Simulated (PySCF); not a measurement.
```xyz
28
charge 0, multiplicity 1
Sn   -0.3495   -0.6509   -1.3555
C    -1.5684    0.4934   -2.7223
C     0.1762   -2.5739   -2.1666
N    -1.0267   -0.6998    0.5828
C    -2.3223   -1.0460    1.0965
Sn    0.4220    0.5114    1.3914
C    -0.2352    2.4832    1.9740
C     1.6075   -0.4209    2.9274
N     1.2143    0.3656   -0.4974
C     2.3005    1.0814   -1.1042
H    -2.5799    0.0642   -2.7728
H    -1.1314    0.4898   -3.7313
H    -1.6372    1.5288   -2.3608
H     0.6924   -3.1580   -1.3929
H     0.8406   -2.4517   -3.0345
H    -0.7270   -3.1127   -2.4883
H    -2.7242   -1.9581    0.6161
H    -3.1003   -0.2611    0.9740
H    -2.2859   -1.2773    2.1780
H    -0.7553    2.4475    2.9423
H     0.6307    3.1557    2.0658
H    -0.9179    2.8798    1.2098
H     2.4323    0.2388    3.2332
H     0.9840   -0.6408    3.8061
H     2.0194   -1.3595    2.5324
H     2.0394    2.0930   -1.4847
H     3.1427    1.2248   -0.4008
H     2.7290    0.5303   -1.9632
```

What structure does this define?

It has 28 atoms: 6 carbon, 18 hydrogen, 2 nitrogen and 2 tin (C₆H₁₈N₂Sn₂). Coordination, clear cases only: 6 C tetrahedral.

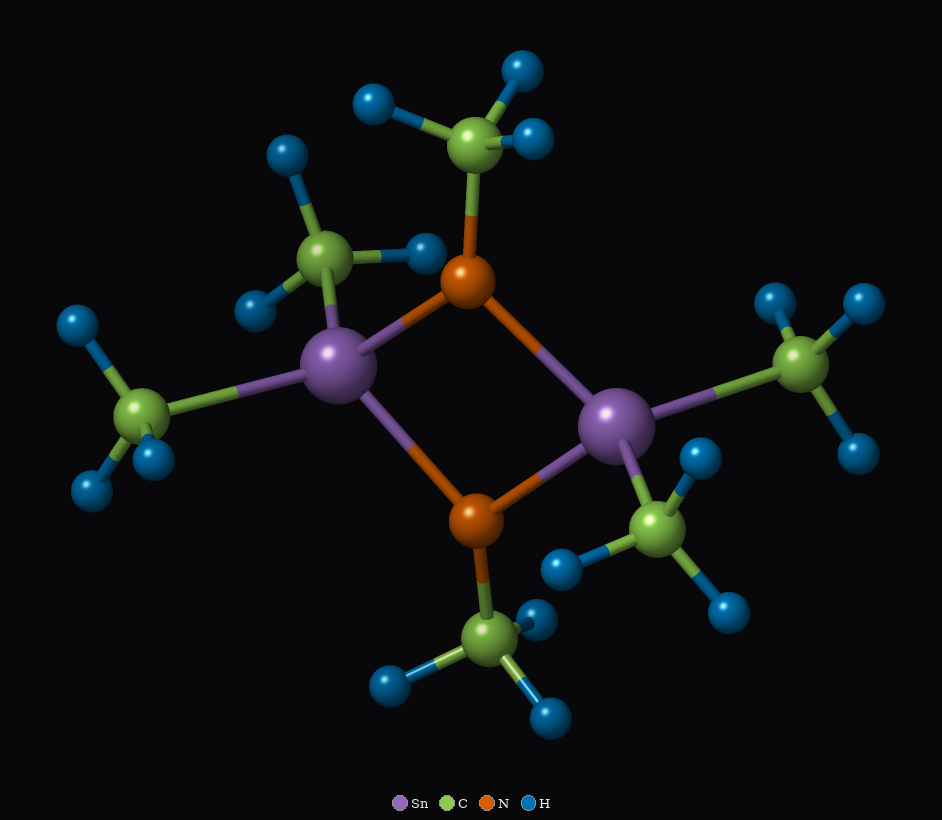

(Drawn from a calculation with PySCF.)

Run time: the TDDFT B3LYP/def2-SVPD run behind this (28 atoms in its input) took 2.1 min of wall time on 2 threads of Intel Xeon 6975P-C, with a peak memory of 2.7 GiB. The host was shared with other jobs.
